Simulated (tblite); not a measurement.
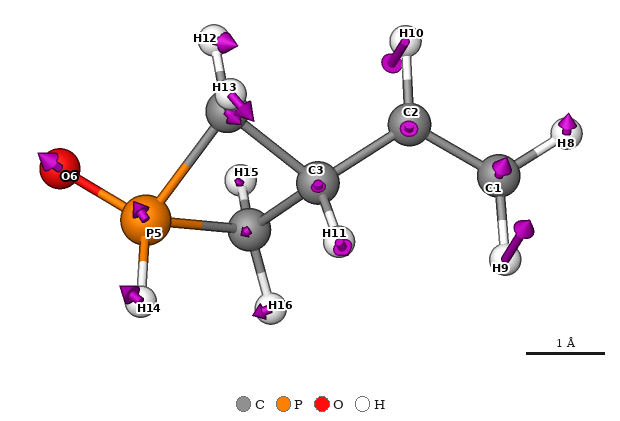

This is a relaxation of C₅H₉OP. The starting structure is drawn; purple arrows show the displacements, at their true length. The two geometries are superimposed by the best rigid fit.

The picture is a ball-and-stick view, seen at a tilt.

Level of theory: GFN2-xTB geometry optimisation, gas phase (tblite 0.8.0). 

**Which element moves most?**

Hydrogen: up to 0.99 Å, against 0.41 Å for oxygen.

**What did the optimiser do to the structure, and how much energy did it gain?**

Over 96 geometry steps the energy falls by 1.346 eV. The atom that moves furthest after the best rigid fit is an H atom (0.99 Å). By element the largest moves are H 0.99 Å, O 0.41 Å, C 0.36 Å, P 0.32 Å. Some distances before and after: O–P 1.511 → 1.462 Å, C–C 1.353 → 1.320 Å, C–P 1.812 → 1.841 Å, C–C 1.579 → 1.550 Å. Bond angles that change, for instance: C–P–O 102.5° → 122.7°, O–P–H 129.6° → 114.6°, C–P–H 116.0° → 106.3°. Groups turn about C–C by about 45°. Cost: 0.58 s on 1 thread of Arm Neoverse V1 (shared host).
